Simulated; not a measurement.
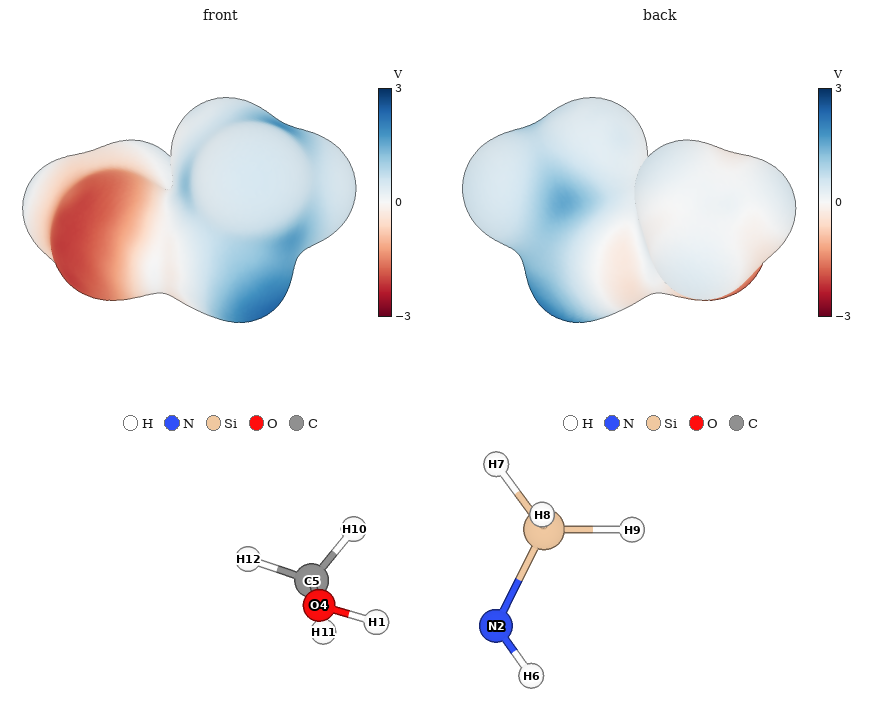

CH4O···H4NSi (doublet). The electrostatic potential painted on the density surface at 0.002 e/bohr³, seen from the front and from behind; red is negative and blue positive. The bare structure is drawn below in the same view.

The product side of a reaction path; geometry: PBE0-D4/def2-TZVP.

All numbers below come from UKS PBE0-D4/def2-TZVPP.

```yaml
atoms:
  - { symbol: H, position_ang: [-1.2025, 0.1184, -0.1855] }
  - { symbol: N, position_ang: [-0.2256, -0.9659, 1.1225] }
  - { symbol: Si, position_ang: [1.2891, -0.2894, 1.7008] }
  - { symbol: O, position_ang: [-1.4991, 0.8110, -0.7964] }
  - { symbol: C, position_ang: [-0.8481, 0.6139, -2.0225] }
  - { symbol: H, position_ang: [-0.5719, -1.7460, 1.6829] }
  - { symbol: H, position_ang: [1.8337, 0.6065, 0.6570] }
  - { symbol: H, position_ang: [0.9764, 0.4827, 2.9354] }
  - { symbol: H, position_ang: [2.2713, -1.3600, 2.0257] }
  - { symbol: H, position_ang: [0.2467, 0.6470, -1.9294] }
  - { symbol: H, position_ang: [-1.1210, -0.3388, -2.4967] }
  - { symbol: H, position_ang: [-1.1491, 1.4204, -2.6940] }
```

Where is the surface potential most negative and most positive?

Answer. The most negative region (about −2.0 V, or −46 kcal/mol for a unit charge) lies over O4, the most positive (about +2.2 V, or +51 kcal/mol for a unit charge) over H6. O4 is a likely acceptor of a hydrogen bond.

The PBE0-D4/def2-TZVPP run behind this (12 atoms in its input) needed 1.4 s on 8 threads of AMD EPYC 9R45. Launch command: `dft run in.yaml --threads 8 --pin off --events-out ev --progress --plain --max-ram 19148MiB`. The host was shared, and the program was a development build.
